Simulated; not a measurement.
# HF/STO-3G run of CH4O (methanol)

What is the electronic atomisation energy of CH4O (methanol) at HF/STO-3G? 

The calculation is run with an electronic-structure code.

### Step 1. The molecule

CH4O has 6 atoms, charge 0, and is taken as a singlet. SMILES: `CO`. The shape is that of a PBE0-D4/def2-TZVP optimisation.

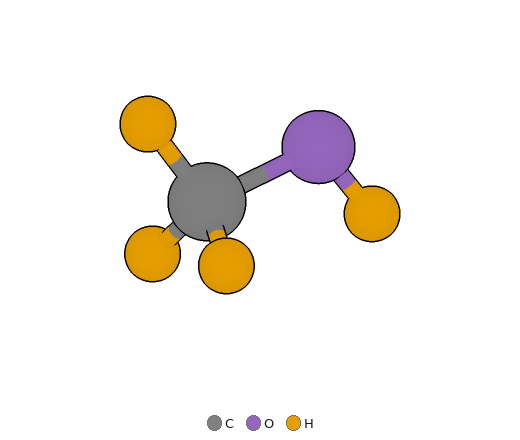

Viewed from a chosen angle; carbon grey, oxygen purple, hydrogen amber.

### Step 2. The energy at HF/STO-3G

run.yaml reads:

```yaml
crystal:
  periodic: [false, false, false]
  atoms:
    - {symbol: C, position_ang: [-0.088400, -0.207400, -0.275700]}
    - {symbol: O, position_ang: [-0.165000, 0.316500, 1.030100]}
    - {symbol: H, position_ang: [-0.864700, -0.968400, -0.360900]}
    - {symbol: H, position_ang: [0.878800, -0.683600, -0.479200]}
    - {symbol: H, position_ang: [-0.272700, 0.554400, -1.043400]}
    - {symbol: H, position_ang: [0.512100, 0.988500, 1.129100]}
basis:
  gaussian:
    orbitals: STO-3G
hamiltonian:
  xc: hf
accuracy: high
output: {orbitals: {seedname: orbitals}}
```

Launch:

```sh
$ dft run run.yaml --threads 1 --pin off --max-ram 3480MiB --events-out events.jsonl --progress --plain --runs-dir runs
```

The log of the run:

```text
Warning: RAYON_NUM_THREADS=1 ignored (pool sized by the plan → 1); use --threads N
Functional definition: HF
  name "HF"
  exchange = exact_x
  correlation = 0
229 factors; integrals over basis functions are off by at most 4.4e-8 eV
mean field evaluation 1: about -3088.4011 eV, gradient 1.9e1 eV
mean field evaluation 2: about -3088.5094 eV, gradient 1.9e1 eV
mean field evaluation 4: about -3089.7631 eV, gradient 9.0e-1 eV
mean field evaluation 8: about -3089.7658 eV, gradient 2.7e-6 eV
mean field -3089.76575370 eV, -113.5467971302 hartree, gradient 9.0e-9 eV, S^2 0.000000; 0 other end points of the search recorded, 0 dependent functions left out
reference -3089.76575370 eV, -113.5467971302 hartree; 9, 9 occupied and 5, 5 virtual orbitals, 229 factors
Total energy: -3089.76575370 eV, -113.5467971302 hartree
```

Wall time 0.06 s (1 thread of Arm Neoverse V2, shared host).

### Step 3. The C atom

input.yaml reads:

```yaml
crystal:
  periodic: [false, false, false]
  atoms:
    - {symbol: C, position_ang: [0.000000, 0.000000, 0.000000]}
basis:
  gaussian:
    orbitals: STO-3G
magnetization:
  spin_polarized: true
  initial_magnetization: 2
hamiltonian:
  xc: hf
accuracy: high
```

Run the same way, it converges to -37.19839 Eh (log not shown).

### Step 4. The H atom at the same level

job.yaml reads:

```yaml
basis:
  gaussian:
    orbitals: STO-3G
crystal:
  periodic: [false, false, false]
  atoms:
    - {symbol: H, position_ang: [0.000000, 0.000000, 0.000000]}
magnetization:
  spin_polarized: true
  initial_magnetization: 1
hamiltonian:
  xc: hf
accuracy: high
```

Run the same way, it converges to -0.46658 Eh (log not shown).

### Step 5. The O atom, same level

in.yaml reads:

```yaml
crystal:
  periodic: [false, false, false]
  atoms:
    - {symbol: O, position_ang: [0.000000, 0.000000, 0.000000]}
basis:
  gaussian: {orbitals: STO-3G}
magnetization: {spin_polarized: true, initial_magnetization: 2}
accuracy: high
hamiltonian: {xc: hf}
```

Run the same way, it converges to -73.80415 Eh (log not shown).

### Step 6. Summary of results

Level: HF/STO-3G.

| quantity | value |
| --- | --- |
| molecule: total energy | -113.54680 Eh |
| molecule: HOMO energy | -9.68 eV |
| molecule: LUMO energy | 16.04 eV |
| molecule: HOMO–LUMO gap | 25.72 eV |
| C atom: total energy | -37.19839 Eh |
| C atom: ⟨S²⟩ | 2.000 |
| H atom: total energy | -0.46658 Eh |
| H atom: ⟨S²⟩ | 0.750 |
| O atom: total energy | -73.80415 Eh |
| O atom: ⟨S²⟩ | 2.000 |
| electronic atomisation energy | 18.447 eV |

**Reading.** Taking the molecule apart into free atoms costs 18.45 eV (425 kcal/mol), before zero-point energy and without spin-orbit coupling. Hartree–Fock lacks the correlation of the bonding pairs, which as a rule makes this value much too low; in minimal bases other errors can mask that.
